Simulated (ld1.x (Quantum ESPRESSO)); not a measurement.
# A PAW potential for Ru, from input to tests

Do these settings give a usable potential? It is generated, then checked for transferability, scattering, ghosts and hardness.

Program: ld1.x (Quantum ESPRESSO) 7.5. Reference atom: PBE, scalar-relativistic, spherical and spin-unpolarised. All values are calculated.

### Step 1. Settings

The settings as typed:

```
element                 : ruthenium (Ru, Z = 44)
type                    : PAW
frozen core             : [Ar] 3d10
valence charge          : 16
reference configuration : 4s2 4p6 4d7 5s1 5p0
partial waves           : 4s (bound): rcut 1.40, rcutus 1.50 bohr; 5s (bound): rcut 1.40, rcutus 1.50 bohr; 4p (bound): rcut 1.80, rcutus 2.20 bohr; 5p (bound, empty): rcut 1.80, rcutus 2.20 bohr; 4d (bound): rcut 1.30, rcutus 1.75 bohr; 4d channel at 2.35 Ry: rcut 1.30, rcutus 1.75 bohr
local potential         : all-electron potential smoothed inside 1.50 bohr (lloc = -1)
core correction         : Bessel-smoothed model core inside 1.35 bohr
augmentation charge     : BG, radius 1.20 bohr
```

### Step 2. The generation run

File Ru.in:

```
 &input
   title='Ru', zed=44., rel=1, dft='PBE', iswitch=3,
   config='[Kr] 4d7 5s1 5p0',
   nld=3, rlderiv=2.40, eminld=-8.0, emaxld=5.0, deld=0.04
 /
 &inputp
   pseudotype=3, lpaw=.true., tm=.true., lloc=-1, rcloc=1.50,
   nlcc=.true., new_core_ps=.true., rcore=1.35,
   which_augfun='BG', rmatch_augfun=1.20,
   file_pseudopw='Ru.UPF', file_wfcaegen='ae.wfc', file_wfcncgen='nc.wfc', file_beta='beta', file_chi='chi', file_wfcusgen='us.wfc'
 /
6
4S  1  0   2.00   0.00  1.40  1.50  0.0
5S  2  0   1.00   0.00  1.40  1.50  0.0
4P  2  1   6.00   0.00  1.80  2.20  0.0
5P  3  1   0.00   0.00  1.80  2.20  0.0
4D  3  2   7.00   0.00  1.30  1.75  0.0
4D  3  2   0.00   2.35  1.30  1.75  0.0
 &test
   configts(1)='4s2 4p6 4d7 5s1 5p0'
 /
```

Launch:

```console
$ ld1.x < Ru.in > Ru.out
```

What the program wrote to Ru.out (without the banner and most projector matrices):

```text
     Program LD1 v.7.5
     --------------------------- All-electron run ----------------------------

     Ru
     scalar relativistic calculation

     atomic number is 44.00
     dft =PBE   lsd =0 sic =0 latt =0  beta=0.20 tr2=1.0E-14
     Exchange-correlation= PBE
                           (   1   4   3   4   0   0   0)
     mesh =1233 r(mesh) = 101.06970 a.u. xmin = -7.00 dx = 0.01250
     1 Ry =  13.60569312 eV, c = 137.03599908

     n l     nl                  e(Ry)          e(Ha)          e(eV)
     1 0     1S 1( 2.00)     -1612.3846      -806.1923    -21937.6096
     2 0     2S 1( 2.00)      -231.8268      -115.9134     -3154.1644
     2 1     2P 1( 6.00)      -207.6229      -103.8115     -2824.8535
     3 0     3S 1( 2.00)       -40.8245       -20.4122      -555.4456
     3 1     3P 1( 6.00)       -32.8704       -16.4352      -447.2241
     4 0     4S 1( 2.00)        -5.6131        -2.8066       -76.3706
     4 1     4P 1( 6.00)        -3.4115        -1.7057       -46.4157
     3 2     3D 1(10.00)       -20.0737       -10.0369      -273.1169
     4 2     4D 1( 7.00)        -0.3823        -0.1912        -5.2021
     5 0     5S 1( 1.00)        -0.3116        -0.1558        -4.2393
     5 1     5P 1( 0.00)        -0.0671        -0.0335        -0.9124

     final scf error:  6.1E-15 reached in  31 iterations

     Etot =   -9061.510603 Ry,   -4530.755302 Ha, -123288.132501 eV

     Ekin =    9370.519994 Ry,    4685.259997 Ha,  127492.419439 eV
     Encl =  -21859.366718 Ry,  -10929.683359 Ha, -297411.835423 eV
     Eh   =    3694.086781 Ry,    1847.043390 Ha,   50260.611109 eV
     Exc  =    -266.750660 Ry,    -133.375330 Ha,   -3629.327625 eV

     normalization and overlap integrals

     s(1S/1S) =  1.000000  <r> =   0.0334  <r2> =    0.0015  r(max) =   0.0216
     s(2S/2S) =  1.000000  <r> =   0.1457  <r2> =    0.0250  r(max) =   0.1229
     s(2P/2P) =  1.000000  <r> =   0.1270  <r2> =    0.0197  r(max) =   0.0981
     s(3S/3S) =  1.000000  <r> =   0.4027  <r2> =    0.1856  r(max) =   0.3600
     s(3P/3P) =  1.000000  <r> =   0.4030  <r2> =    0.1888  r(max) =   0.3555
     s(4S/4S) =  1.000000  <r> =   1.0189  <r2> =    1.1771  r(max) =   0.9193
     s(4P/4P) =  1.000000  <r> =   1.1285  <r2> =    1.4617  r(max) =   0.9785
     s(3D/3D) =  1.000000  <r> =   0.3841  <r2> =    0.1767  r(max) =   0.3022
     s(4D/4D) =  1.000000  <r> =   1.7020  <r2> =    3.6414  r(max) =   1.2102
     s(5S/5S) =  1.000000  <r> =   3.3894  <r2> =   13.3290  r(max) =   2.7273
     s(5P/5P) =  1.000000  <r> =   5.3169  <r2> =   33.9885  r(max) =   3.9682

     ------------------------ End of All-electron run ------------------------

     --------------------- Generating PAW atomic setup --------------------

      Generating local potential from pseudized AE potential:
      Matching radius rcloc =   1.5000

      Local pseudo, rcloc= 1.516 Estimated cut-off energy=    11.01 Ry

      Computing core charge for nlcc:

       r > 1.35 : true rho core
      Core charge pseudized with two Bessel functions
      Integrated core pseudo-charge :   0.38
      Wfc-us  4S rcutus= 1.516  Estimated cut-off energy=    23.41 Ry
      Wfc-us  5S rcutus= 1.516  Estimated cut-off energy=    45.92 Ry
      Wfc-us  4P rcutus= 2.205  Estimated cut-off energy=    18.14 Ry
      Wfc-us  5P rcutus= 2.205  Estimated cut-off energy=    34.01 Ry
      Wfc-us  4D rcutus= 1.761  Estimated cut-off energy=    37.03 Ry
      Wfc-us  4D rcutus= 1.761  Estimated cut-off energy=    60.43 Ry

     Required augmentation: BG   radius:    1.200000
     Message from routine us2paw:
     WARNING: using Bloechl style augmentation functions is not a good idea, as analytical overlap are not implemented in pwscf: use BESSEL or GAUSS instead.
     Message from routine us2paw:
     WARNING: using Bloechl style augmentation functions is not a good idea, as analytical overlap are not implemented in pwscf: use BESSEL or GAUSS instead.
     Message from routine us2paw:
     WARNING: using Bloechl style augmentation functions is not a good idea, as analytical overlap are not implemented in pwscf: use BESSEL or GAUSS instead.
     Message from routine us2paw:
     WARNING: using Bloechl style augmentation functions is not a good idea, as analytical overlap are not implemented in pwscf: use BESSEL or GAUSS instead.
     [... 1 repeated line left out ...]
     WARNING: using Bloechl style augmentation functions is not a good idea, as analytical overlap are not implemented in pwscf: use BESSEL or GAUSS instead.
     [... 1 repeated line left out ...]
     WARNING: using Bloechl style augmentation functions is not a good idea, as analytical overlap are not implemented in pwscf: use BESSEL or GAUSS instead.
     [... 1 repeated line left out ...]
     WARNING: using Bloechl style augmentation functions is not a good idea, as analytical overlap are not implemented in pwscf: use BESSEL or GAUSS instead.
     [... 1 repeated line left out ...]
     WARNING: using Bloechl style augmentation functions is not a good idea, as analytical overlap are not implemented in pwscf: use BESSEL or GAUSS instead.
     [... 1 repeated line left out ...]
     WARNING: using Bloechl style augmentation functions is not a good idea, as analytical overlap are not implemented in pwscf: use BESSEL or GAUSS instead.
     [... 1 repeated line left out ...]
     WARNING: using Bloechl style augmentation functions is not a good idea, as analytical overlap are not implemented in pwscf: use BESSEL or GAUSS instead.
     [... 1 repeated line left out ...]
     WARNING: using Bloechl style augmentation functions is not a good idea, as analytical overlap are not implemented in pwscf: use BESSEL or GAUSS instead.
     [... 1 repeated line left out ...]
     WARNING: using Bloechl style augmentation functions is not a good idea, as analytical overlap are not implemented in pwscf: use BESSEL or GAUSS instead.
     [... 1 repeated line left out ...]
     WARNING: using Bloechl style augmentation functions is not a good idea, as analytical overlap are not implemented in pwscf: use BESSEL or GAUSS instead.
     [... 1 repeated line left out ...]
     WARNING: using Bloechl style augmentation functions is not a good idea, as analytical overlap are not implemented in pwscf: use BESSEL or GAUSS instead.
     [... 1 repeated line left out ...]
     WARNING: using Bloechl style augmentation functions is not a good idea, as analytical overlap are not implemented in pwscf: use BESSEL or GAUSS instead.
     [... 1 repeated line left out ...]
     WARNING: using Bloechl style augmentation functions is not a good idea, as analytical overlap are not implemented in pwscf: use BESSEL or GAUSS instead.
     [... 1 repeated line left out ...]
     WARNING: using Bloechl style augmentation functions is not a good idea, as analytical overlap are not implemented in pwscf: use BESSEL or GAUSS instead.
     [... 1 repeated line left out ...]
     WARNING: using Bloechl style augmentation functions is not a good idea, as analytical overlap are not implemented in pwscf: use BESSEL or GAUSS instead.
     [... 1 repeated line left out ...]
     WARNING: using Bloechl style augmentation functions is not a good idea, as analytical overlap are not implemented in pwscf: use BESSEL or GAUSS instead.
     [... 1 repeated line left out ...]
     WARNING: using Bloechl style augmentation functions is not a good idea, as analytical overlap are not implemented in pwscf: use BESSEL or GAUSS instead.
     [... 1 repeated line left out ...]
     WARNING: using Bloechl style augmentation functions is not a good idea, as analytical overlap are not implemented in pwscf: use BESSEL or GAUSS instead.
     [... 1 repeated line left out ...]
     WARNING: using Bloechl style augmentation functions is not a good idea, as analytical overlap are not implemented in pwscf: use BESSEL or GAUSS instead.
     [... 1 repeated line left out ...]
     WARNING: using Bloechl style augmentation functions is not a good idea, as analytical overlap are not implemented in pwscf: use BESSEL or GAUSS instead.
     [... 1 repeated line left out ...]
     WARNING: using Bloechl style augmentation functions is not a good idea, as analytical overlap are not implemented in pwscf: use BESSEL or GAUSS instead.
     [... 1 repeated line left out ...]
     WARNING: using Bloechl style augmentation functions is not a good idea, as analytical overlap are not implemented in pwscf: use BESSEL or GAUSS instead.
     Gaussians generated with zeta:    21.006944

     Estimated PAW energy = -430.996978 Ryd

     The PAW screened D coefficients
    11.32061     3.77997     0.00000     0.00000     0.00000     0.00000
     3.77997     1.22012     0.00000     0.00000     0.00000     0.00000
     0.00000     0.00000    -1.70709     1.04845     0.00000     0.00000
     0.00000     0.00000     1.04845     0.67100     0.00000     0.00000
     0.00000     0.00000     0.00000     0.00000    -0.19574    -0.01646
     0.00000     0.00000     0.00000     0.00000    -0.01646    -0.16080

     The PAW descreened D coefficients (US)
    -6.42678    -2.58699     0.00000     0.00000     0.00000     0.00000
    -2.58699    -1.07770     0.00000     0.00000     0.00000     0.00000
     0.00000     0.00000    16.41873    -4.03995     0.00000     0.00000
     0.00000     0.00000    -4.03995    -5.32401     0.00000     0.00000
     0.00000     0.00000     0.00000     0.00000     3.12601     1.43121
     0.00000     0.00000     0.00000     0.00000     1.43121    -0.23481

     ------------------- End of pseudopotential generation -------------------

     [... the all-electron block is printed once more ...]


     Computing logarithmic derivative in   2.39188
     Computing logarithmic derivative in   2.39188
     Computing the partial wave expansion
     R is outside the sphere for l=    0 j= 0.00
     R is outside the sphere for l=    0 j= 0.00
     R is outside the sphere for l=    1 j= 0.00
     R is outside the sphere for l=    1 j= 0.00
     R is outside the sphere for l=    2 j= 0.00
     R is outside the sphere for l=    2 j= 0.00

     ---------------------- Testing the pseudopotential ----------------------

     Ru
     scalar relativistic calculation

     atomic number is 44.00   valence charge is 16.00
     dft = SLA  PW   PBX  PBC   lsd =0 sic =0 latt =0  beta=0.20 tr2=1.0E-14
     mesh =1233 r(mesh) = 101.06970 xmin = -7.00 dx = 0.01250

     n l     nl             e AE (Ry)        e PS (Ry)    De AE-PS (Ry)
     1 0     4S   1( 2.00)       -5.61314       -5.61378        0.00065
     2 1     4P   1( 6.00)       -3.41149       -3.41138       -0.00012
     3 2     4D   1( 7.00)       -0.38235       -0.38231       -0.00004
     2 0     5S   1( 1.00)       -0.31159       -0.31160        0.00001
     3 1     5P   1( 0.00)       -0.06706       -0.06717        0.00011

     eps = 4.9E-15  iter = 22

     Etot =   -9061.510603 Ry,   -4530.755302 Ha, -123288.132501 eV
     Etotps =  -430.996974 Ry,    -215.498487 Ha,   -5864.012562 eV

     Ekin =     260.723805 Ry,     130.361903 Ha,    3547.328085 eV
     Encl =    -586.280493 Ry,    -293.140246 Ha,   -7976.752470 eV
     Ehrt =     161.311033 Ry,      80.655517 Ha,    2194.748416 eV
     Ecxc =    -266.751319 Ry,    -133.375660 Ha,   -3629.336593 eV
     (Ecc =      -0.319899 Ry,      -0.159950 Ha,      -4.352450 eV)

     ---------------------- End of pseudopotential test ----------------------
```

Wall time 1.9 s (1 thread of Neoverse-V1, shared host). (Generation and the later configuration tests together.)

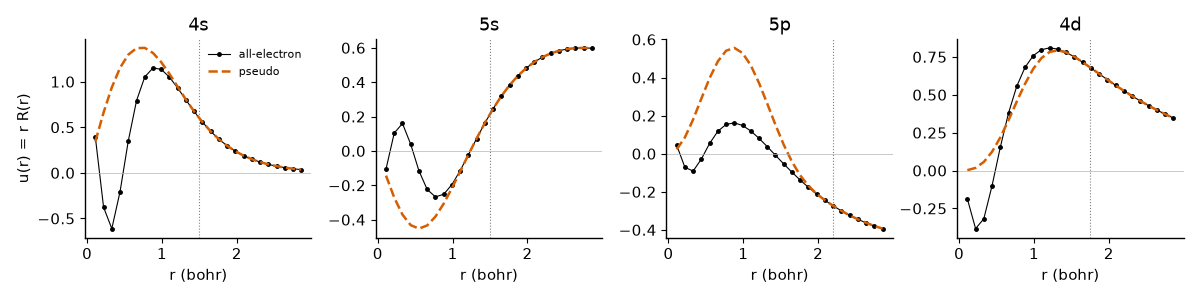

Bound waves of the atom and their pseudo partners (4s, 5s, 5p, 4d), with the matching radii dotted. The curves join 26 sampled radii, too few to resolve the innermost nodes.

### Step 3. Transferability test

File Ru.test.in:

```
 &input
   title='Ru', zed=44., rel=1, dft='PBE', iswitch=2,
   config='[Kr] 4d7 5s1 5p0'
 /
 &test
   file_pseudo='Ru.UPF', nconf=8,
   configts(1)='4s2 4p6 4d7 5s1 5p0',
   configts(2)='4s2 4p6 4d7 5s0 5p0',
   configts(3)='4s2 4p6 4d6 5s0 5p0',
   configts(4)='4s2 4p6 4d5 5s0 5p0',
   configts(5)='4s2 4p6 4d6 5s1 5p0',
   configts(6)='4s2 4p6 4d4 5s0 5p0',
   configts(7)='4s1 4p6 4d7 5s1 5p0',
   configts(8)='4s2 4p6 4d6 5s2 5p0'
 /
```

Launch:

```console
$ ld1.x < Ru.test.in > Ru.test.out
```

Ru.test.out, the pseudopotential blocks:

```text
     ---------------------- Testing the pseudopotential ----------------------

     Ru
     scalar relativistic calculation

     atomic number is 44.00   valence charge is 16.00
     dft =SLA  PW   PBX  PBC   lsd =0 sic =0 latt =0  beta=0.20 tr2=1.0E-14
     mesh =1233 r(mesh) = 101.06970 xmin = -7.00 dx = 0.01250

     n l     nl             e AE (Ry)        e PS (Ry)    De AE-PS (Ry)
     1 0     4S   1( 2.00)       -5.61314       -5.61378        0.00065
     2 1     4P   1( 6.00)       -3.41149       -3.41138       -0.00012
     3 2     4D   1( 7.00)       -0.38235       -0.38231       -0.00004
     2 0     5S   1( 1.00)       -0.31159       -0.31160        0.00001
     3 1     5P   1( 0.00)       -0.06706       -0.06717        0.00011

     eps = 4.9E-15  iter = 22

     Etot =   -9061.510603 Ry,   -4530.755302 Ha, -123288.132501 eV
     Etotps =  -430.996974 Ry,    -215.498487 Ha,   -5864.012562 eV

     Ekin =     260.723805 Ry,     130.361903 Ha,    3547.328085 eV
     Encl =    -586.280493 Ry,    -293.140246 Ha,   -7976.752470 eV
     Ehrt =     161.311033 Ry,      80.655517 Ha,    2194.748416 eV
     Ecxc =    -266.751319 Ry,    -133.375660 Ha,   -3629.336593 eV
     (Ecc =      -0.319899 Ry,      -0.159950 Ha,      -4.352450 eV)

     ---------------------- End of pseudopotential test ----------------------

     ---------------------- Testing the pseudopotential ----------------------

     Ru
     scalar relativistic calculation

     atomic number is 44.00   valence charge is 16.00
     dft =SLA  PW   PBX  PBC   lsd =0 sic =0 latt =0  beta=0.20 tr2=1.0E-14
     mesh =1233 r(mesh) = 101.06970 xmin = -7.00 dx = 0.01250

     n l     nl             e AE (Ry)        e PS (Ry)    De AE-PS (Ry)
     1 0     4S   1( 2.00)       -6.15718       -6.16180        0.00462
     2 1     4P   1( 6.00)       -3.95809       -3.94883       -0.00926  !
     3 2     4D   1( 7.00)       -0.92189       -0.92028       -0.00161
     2 0     5S   1( 0.00)       -0.77142       -0.77335        0.00193
     3 1     5P   1( 0.00)       -0.44984       -0.45693        0.00709  !

     eps = 6.1E-16  iter = 27

     Etot =   -9060.974636 Ry,   -4530.487318 Ha, -123280.840289 eV
     Etotps =  -430.459998 Ry,    -215.229999 Ha,   -5856.706635 eV
     dEtot_ae =       0.535968 Ry
     dEtot_ps =       0.536976 Ry,   Delta E=      -0.001008 Ry

     Ekin =     260.800213 Ry,     130.400106 Ha,    3548.367661 eV
     Encl =    -577.692022 Ry,    -288.846011 Ha,   -7859.900375 eV
     Ehrt =     152.916596 Ry,      76.458298 Ha,    2080.536278 eV
     Ecxc =    -266.484784 Ry,    -133.242392 Ha,   -3625.710200 eV
     (Ecc =      -0.319899 Ry,      -0.159950 Ha,      -4.352450 eV)

     ---------------------- End of pseudopotential test ----------------------

     ---------------------- Testing the pseudopotential ----------------------

     Ru
     scalar relativistic calculation

     atomic number is 44.00   valence charge is 16.00
     dft =SLA  PW   PBX  PBC   lsd =0 sic =0 latt =0  beta=0.20 tr2=1.0E-14
     mesh =1233 r(mesh) = 101.06970 xmin = -7.00 dx = 0.01250

     n l     nl             e AE (Ry)        e PS (Ry)    De AE-PS (Ry)
     1 0     4S   1( 2.00)       -7.09306       -7.10840        0.01534  !
     2 1     4P   1( 6.00)       -4.88131       -4.89418        0.01287  !
     3 2     4D   1( 6.00)       -1.77401       -1.77921        0.00520  !
     2 0     5S   1( 0.00)       -1.40128       -1.40183        0.00055
     3 1     5P   1( 0.00)       -0.98924       -0.99490        0.00567  !

     eps = 4.2E-15  iter = 29

     Etot =   -9059.637961 Ry,   -4529.818980 Ha, -123262.653900 eV
     Etotps =  -429.122663 Ry,    -214.561332 Ha,   -5838.511265 eV
     dEtot_ae =       1.872643 Ry
     dEtot_ps =       1.874311 Ry,   Delta E=      -0.001668 Ry

     Ekin =     257.819785 Ry,     128.909893 Ha,    3507.816878 eV
     Encl =    -560.846095 Ry,    -280.423047 Ha,   -7630.699854 eV
     Ehrt =     139.530793 Ry,      69.765396 Ha,    1898.413145 eV
     Ecxc =    -265.627146 Ry,    -132.813573 Ha,   -3614.041435 eV
     (Ecc =      -0.319899 Ry,      -0.159950 Ha,      -4.352450 eV)

     ---------------------- End of pseudopotential test ----------------------
```

5 tests gave no usable energy difference (4s2 4p6 4d5 5s0 5p0; 4s2 4p6 4d6 5s1 5p0; 4s2 4p6 4d4 5s0 5p0; 4s1 4p6 4d7 5s1 5p0; others); the test run stopped with "negative rho".

Excitation and ionisation energies from 4s2 4p6 4d7 5s1 5p0, with the error of the potential.

| valence configuration | charge | ΔE all-electron (eV) | error AE − PS (meV) |
| --- | --- | --- | --- |
| 4s2 4p6 4d7 5s0 5p0 | +1 | 7.292 | -14 |
| 4s2 4p6 4d6 5s0 5p0 | +2 | 25.479 | -23 |

### Step 4. Scattering by logarithmic derivatives

Taken from the files of the generation run. The phase is arctan(r·u′/u) with u = r·R, unwrapped, with energies in Ry. A pole is an energy at which the radial function vanishes at the test radius. The pseudo phase is shifted by a multiple of π to meet the all-electron one at the reference energy. Levels narrower than the energy grid can be missing from the poles. Left out: s, p, where the overlap operator is not positive , so their phases aren't trusted. The last column is the largest difference on the grid between −1 and +1 Ry.

| channel | radius (bohr) | reference (Ry) | poles AE | poles PS | window around the reference with phases within 0.05 rad (Ry) | largest difference near zero (rad) |
| --- | --- | --- | --- | --- | --- | --- |
| d | 2.39 | -0.38 | 0.18 | 0.18, 4.96 | below 3.3 | 0.002 |

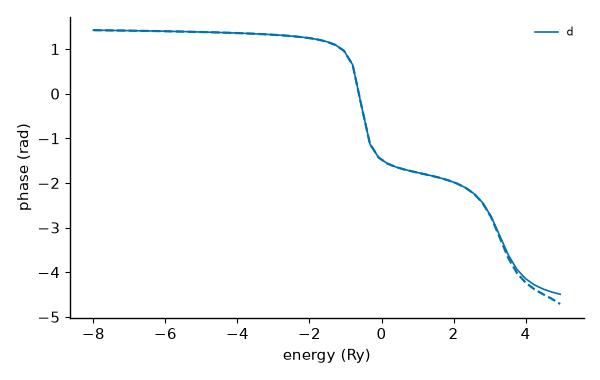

All-electron (solid) and pseudo (dashed) phases against energy.

### Step 5. Cutoff and ghost test in a Bessel basis

This step uses the generator's waves and projectors in a separate script. Basis: spherical Bessel functions vanishing at 20 bohr, q² up to the cutoff; potential fixed at the reference.

No cutoffs are read. The overlap operator is not positive in s, p (lowest eigenvalue -847.640), so the test is not defined there. The ghost test is not conclusive.

### Step 6. Summary of results

```
                                                quantity                                                value
                                                 cutoffs                                       not determined
                                            bound ghosts                                       not determined
                            largest test error (AE − PS)  -23 meV, for 4s2 4p6 4d6 5s0 5p0 (5 tests unsolved)
largest phase difference near zero energy, channels read                                            0.002 rad
         lowest eigenvalue of the overlap (Bessel basis)                                         -847.640 (s)
```

What this shows: The overlap operator is not positive definite in s, p, so a plane-wave run would break down once the basis is large enough. The worst unpolarised test, 4s2 4p6 4d6 5s0 5p0, is off by 23 meV on 25.5 eV; by total energies transferability rates as good where solved. The test run broke off, so later configurations gave nothing; the verdict rests on few tests. No cutoffs are read. Ghosts could not be judged. Near zero energy the phases of the channels with partial waves that could be evaluated agree within 0.002 rad. These are tests on the free atom; a crystal test is still owed.
